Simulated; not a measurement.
**Band-structure calculation, with input and output: Be$_{2}$B$_{3}$**

Be$_{2}$B$_{3}$ (5 atoms in the cell), computed with DFT PBE, scalar-relativistic, plane waves, PAW, no spin polarisation.

The structure was made by a generator, so it may or may not be a known phase. Figures and captions count atoms from 1; the log counts them from 0 in places.

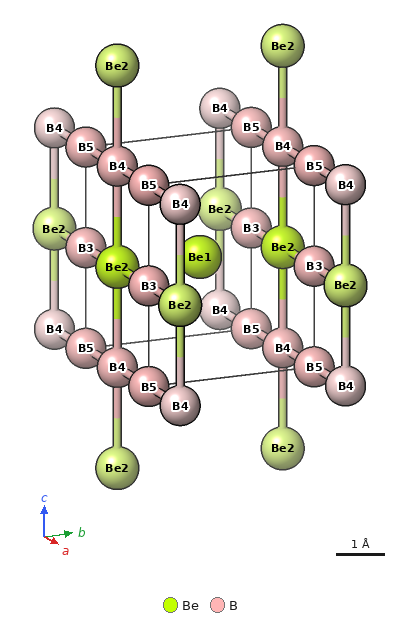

**Figure 1.** The structure as given in the input (ball-and-stick view of the cell of the calculation, seen slightly off an axis; neighbours outside the cell are drawn fainter; atoms are numbered from 1 in the order of the input). An atom can appear more than once, as a periodic image.

### Input
```yaml
crystal:
  lattice:
    - [3.2875277873, 0.0, 0.0]
    - [0.0, 3.8265676726, 0.0]
    - [0.0, 0.0, 4.4215578152]
  atoms:
    - { symbol: Be, position: [0.5, 0.5, 0.5] }
    - { symbol: Be, position: [0.5, 0.0, 0.5] }
    - { symbol: B, position: [0.0, 0.0, 0.5] }
    - { symbol: B, position: [0.5, 0.0, 0.0] }
    - { symbol: B, position: [0.0, 0.0, 0.0] }
basis:
  ecutwfc: 420
kpoints:
  mp_grid: { grid: [12, 10, 8] }
  band_path:
    path:
      - [[0.0, 0.0, 0.0], [0.5, 0.0, 0.0], [0.5, 0.5, 0.0], [0.0, 0.5, 0.0], [0.0, 0.0, 0.0], [0.0, 0.0, 0.5], [0.5, 0.0, 0.5], [0.5, 0.5, 0.5], [0.0, 0.5, 0.5], [0.0, 0.0, 0.5]]
      - [[0.5, 0.0, 0.0], [0.5, 0.0, 0.5]]
      - [[0.0, 0.5, 0.0], [0.0, 0.5, 0.5]]
      - [[0.5, 0.5, 0.0], [0.5, 0.5, 0.5]]
    npoints: 14
hamiltonian:
  xc: pbe
scf:
  occupations: { method: gaussian, width: 0.1 }
  n_extra_bands: 12
output:
  forces: true
  stress: true
  eigenvalues: true
  populations: true
  dos: { projected: true, de: 0.02, nscf_kmesh: { grid: [15, 12, 10] } }
  bader: true
  write_density: true
  write_potential: true
  elf: true
  volumetric_format: npy
```

Hardware: 1 thread of Arm Neoverse N1, 16 GiB of memory available, shared host.

Launched with:
```bash
dft run input.yaml --threads 1 --pin off --max-ram 2560MiB --backend cpu --events-out ev --progress --plain --runs-dir out
```

### Log
```
scf.n_extra_bands = 12 over 7 filled bands (N_el = 13.0): the run solves 19 bands
Engine: dft, aarch64-unknown-linux-gnu
Pseudopotentials: kind: paw
Pseudopotential: Be, paw, valence charge 2, recommended cutoff 420 eV (normal), Be.paw
Pseudopotential: B, paw, valence charge 3, recommended cutoff 420 eV (normal), B.paw
Functional definition: PBE
  parameter kappa = 0.804
  parameter beta = 0.06672455060314922
  exchange = pbe_x(kappa = kappa, mu = beta*pi^2/3)
  correlation = pbe_c(beta = beta)
Crystal: 5 atoms, lattice volume = 55.623 Å³
Basis set: ecut = 420 eV, 1109 PW (Γ), exchange–correlation on 48×54×60 points (8 copies of the dense FFT grid, shifted against one another)
Bands: 19, of which v1, the nominal top of the filled ones, is band 7 counted from 1 (6 counted from 0)
Symmetry: 8 space group operations
Space group: Pmmm (ITA 47), of the structure as read, at distance tolerance 3.8e-5 Å
k-points: 210 of 960
Non-local potential: Be, projectors of the file, l = 0: 2, l = 1: 2, l = 2: 1
Non-local potential: B, projectors of the file, l = 0: 2, l = 1: 2, l = 2: 1
PAW form: soft (Blöchl's): semilocal exchange-correlation on the pseudo side does not see the compensation charge
PAW one-centre angular grid: Be, 110 points (default); XC on 64 Gauss nodes
PAW one-centre angular grid: B, 110 points (default); XC on 64 Gauss nodes
Initial density: superposition of atomic densities (neutral atoms: chi_scale 0, normalization atom), corrected by the library's trained network
Initial wavefunctions: pseudopotential atomic-orbital guess
Functional: x = pbe(κ = 0.804, μ = 0.2195149727645171), c = pbe(β = 0.06672455060314922)
SCF iter   1: F=—  HF=-647.067678 eV  |F-HF|=—  |Δ(HF+E_count)|=         —  Δρ=6.83e-3  dr2=3.99e-2  ethr=1.77e-3  ⟨swp⟩=5.7  Hψ=23625  notcnv=0  defer=231
preconditioner: auto → none  [metal: Δε(μ)=0.038 eV  Ē_g=12.378 eV  σ=0.100 eV  W_gap=0.21  n_scr=6 (ndim 8)  ℏωp=18.0 eV  f_vac=0.000  D(μ)=1.19/eV (n_scr^D=6)  sad-step TF]
SCF iter   2: F=—  HF=-647.063936 eV  |F-HF|=—  |Δ(HF+E_count)|=   3.74e-3  Δρ=4.49e-3  dr2=1.97e-2  ethr=3.07e-4  ⟨swp⟩=1.0  Hψ=5671  notcnv=0  defer=404
SCF iter   3: F=—  HF=-647.060005 eV  |F-HF|=—  |Δ(HF+E_count)|=   3.93e-3  Δρ=1.60e-3  dr2=3.35e-3  ethr=1.51e-4  ⟨swp⟩=2.3  Hψ=4198  notcnv=0  defer=404
SCF iter   4: F=—  HF=-647.059145 eV  |F-HF|=—  |Δ(HF+E_count)|=   8.60e-4  Δρ=6.17e-4  dr2=3.98e-4  ethr=2.57e-5  ⟨swp⟩=1.4  Hψ=3310  notcnv=0  defer=404
SCF iter   5: F=—  HF=-647.059076 eV  |F-HF|=—  |Δ(HF+E_count)|=   6.84e-5  Δρ=1.65e-4  dr2=3.28e-5  ethr=3.06e-6  ⟨swp⟩=2.2  Hψ=4051  notcnv=0  defer=404
SCF iter   6: F=—  HF=-647.059143 eV  |F-HF|=—  |Δ(HF+E_count)|=   6.63e-5  Δρ=4.99e-5  dr2=3.06e-6  ethr=2.53e-7  ⟨swp⟩=1.3  Hψ=3265  notcnv=0  defer=405
SCF iter   7: F=-647.059142 eV  HF=-647.059142 eV  |F-HF|=4.05e-8  |Δ(HF+E_count)|=   8.93e-7  Δρ=6.85e-6  dr2=5.39e-8  ethr=7.69e-10  ⟨swp⟩=11.5  Hψ=26319  notcnv=0
SCF 1 converged in 7 iterations: F = -647.059142 eV  dr2 = 5.39e-8
  greatest PAW one-centre occupation: 0.563 electrons in one spin orbital (limit 2), on the Be atom at site 1 (counted from 0), in its partial waves of l = 1
NSCF: frozen V_eff on 172 k-points
NSCF: frozen V_eff on 336 k-points
SCF converged after 7 iterations
Free energy (F): -647.059142 eV
Harris-Foulkes:  -647.059142 eV  (|F-HF|=4.05e-8)
Internal energy: -647.052982 eV  (E = F + TS)
E sigma→0 (E₀):  -647.056062 eV
Entropy (-TS):   -0.006160 eV (-1.232 meV/atom)
Fermi energy:    4.598929 eV
--- Per-component energies (eV) ---
  E_band       = -3.327651
  E_kinetic    = 171.206423
  E_local      = -161.575866  (includes V_loc(G=0)·N_el)
  E_nonlocal   = 49.629056
  E_hartree    = 47.874902
  E_xc         = -129.337767
  E_vxc        = -147.149232  (∫ρ·V_xc dr)
  E_paw        = -355.200342  (= ΣΔE_a)
  E_vpaw       = -11.188295  (= ΣTr[D̂ρ^β])
  E_aug_tail   = -0.000008  (compensation charges beyond the density's cutoff)
  E_ewald      = -269.649379
  E_smearing   = -0.006160  (= −TS)
  E_closure    = 0.000000  (closes the sum)
  Σ components = -647.059142   (vs F -647.059142, Δ=0.00e0)
--- Forces (eV/Å), atoms counted from 1 ---
  atom   1  Be     0.00000000     0.00000000     0.00000000
  atom   2  Be    -0.00000000     0.00000000     0.00000000
  atom   3  B     -0.00000000     0.00000000     0.00000000
  atom   4  B     -0.00000000     0.00000000     0.00000000
  atom   5  B      0.00000000     0.00000000     0.00000000
  max |Σ_I F_I| component: 1.18e-30 eV/Å
--- Stress (GPa, compression-positive) ---
       -0.009580       0.000000       0.000000
        0.000000      -0.005687       0.000000
        0.000000       0.000000      -0.022994
  P = ⅓ Tr σ = -0.0128 GPa (-0.128 kbar)
--- Band table (eV; the first three rows and the last of 210) ---
  k-point 0: bands = ["-6.8622", "-1.0944", "-0.5284", "0.2087", "0.9980", "3.4894", "5.2967", "5.7865", "8.4806", "8.7046", "10.4651", "11.4068", "12.6113", "13.9400", "14.0238", "14.0257", "14.5198", "15.9250", "16.2644"]
  k-point 1: bands = ["-6.7732", "-2.2045", "0.2797", "0.7484", "1.0863", "3.3425", "5.0382", "5.8607", "8.3996", "8.6736", "10.1407", "11.4769", "12.6299", "13.2853", "14.3524", "14.4950", "14.5339", "16.1096", "16.6051"]
  k-point 2: bands = ["-6.5110", "-3.3720", "0.4780", "1.3391", "2.4077", "2.9687", "4.4210", "6.0795", "7.9934", "8.7965", "9.3340", "11.6800", "12.0251", "12.6756", "13.9880", "15.3827", "15.8287", "16.6027", "17.5305"]
  k-point 209: bands = ["-3.0712", "-2.9454", "-2.4682", "-0.8697", "2.3802", "2.6235", "3.6632", "4.6864", "8.3846", "8.5997", "8.8752", "10.6170", "11.9570", "13.1050", "14.3056", "16.5375", "17.5731", "18.4632", "18.6840"]
--- Löwdin populations: 5 sites ---
  site symbol       q [e]
     0     Be      0.7918
     1     Be      0.6242
     2      B      4.3427
     3      B      3.4316
     4      B      3.1445
  spilling = 0.051171 (of n_electrons = 13.000000)
--- Bader charges: 5 sites ---
  site symbol  charge [e]  shift [e]
     0     Be      1.4234     0.0008
     1     Be      0.7021     0.0003
     2      B     -1.8886     0.0011
     3      B     -0.2342     0.0000
     4      B     -0.0028     0.0000
  estimated error of the sums over rays = 6.5e-4 e
```

### File populations.tsv
```
# site	symbol	l	j	q
# orbitals = lowdin
# n_electrons = 13.000000
# spilling = 0.051171
0	Be	0_2S	-	0.791784
1	Be	0_2S	-	0.624198
2	B	0_2S	-	1.298117
2	B	1_2P	-	3.044595
3	B	0_2S	-	0.882750
3	B	1_2P	-	2.548848
4	B	0_2S	-	0.809773
4	B	1_2P	-	2.334708
```

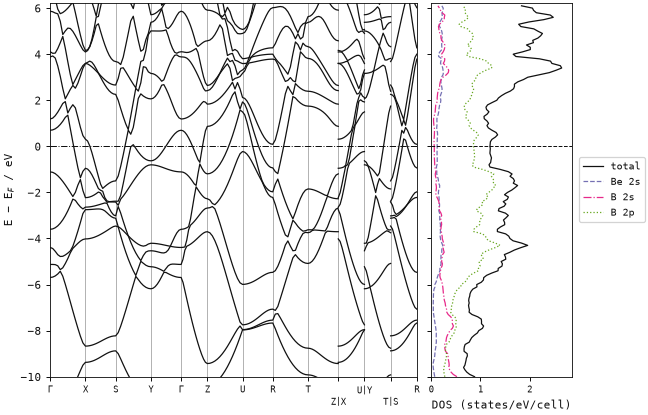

**Figure 2.** Band structure along Γ–X–S–Y–Γ–Z–U–R–T–Z|X–U|Y–T|S–R and density of states (projected on Löwdin-orthogonalised atomic shells), with energies from the Fermi level. Bands cross the Fermi level: a metal at this level of theory.

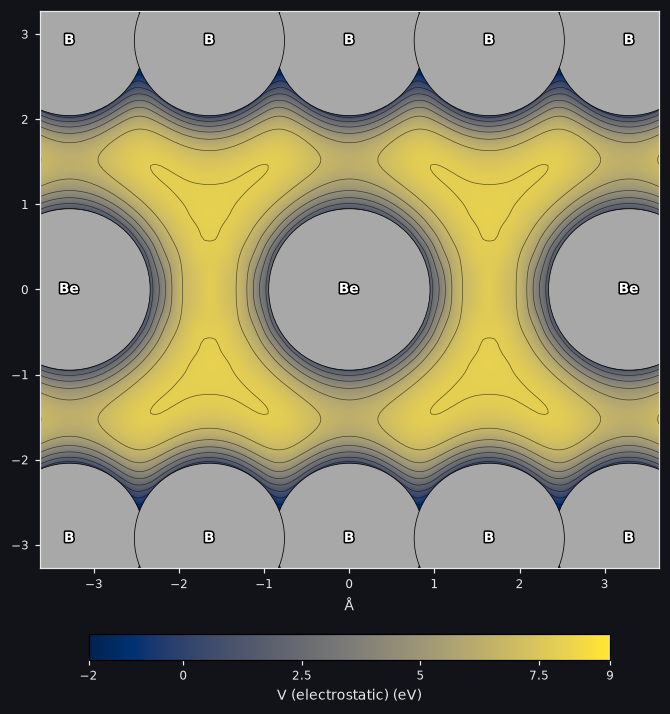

**Figure 3.** Electrostatic potential (local pseudopotential plus Hartree) felt by an electron on the (011) plane of the conventional cell. Grey discs, where drawn, cover atomic cores. Outside the cores the potential energy rises away from the atoms and is highest about 1.5 Å from the nearest atoms; outside the discs it spans about 10 eV, and its zero is arbitrary. In a PAW calculation such maps are meaningful between the atoms, not at the nuclei.

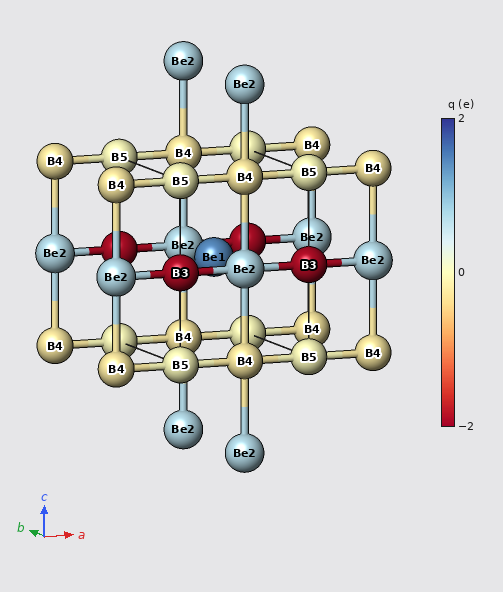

**Figure 4.** Bader charges, as the colour of each atom (ball-and-stick view of the cell of the calculation, seen slightly off an axis; bonded neighbours outside the cell are drawn too; atoms are numbered from 1 in the order of the input). By element: Be +0.70 to +1.42 and B −1.89 to 0.00 e.

### Summary

- outcome: converged
- space group (tolerance 0.01 Å): Pmmm (47)
- electrons treated: 13
- free energy: −647.0591 eV
- Fermi energy: 4.599 eV
- gap on the k-point mesh: none (metallic)
- pressure: −0.01 GPa
- largest force (length of the vector): under 0.001 eV/Å
- wall time: 3.3 min
- peak memory: 0.47 GiB
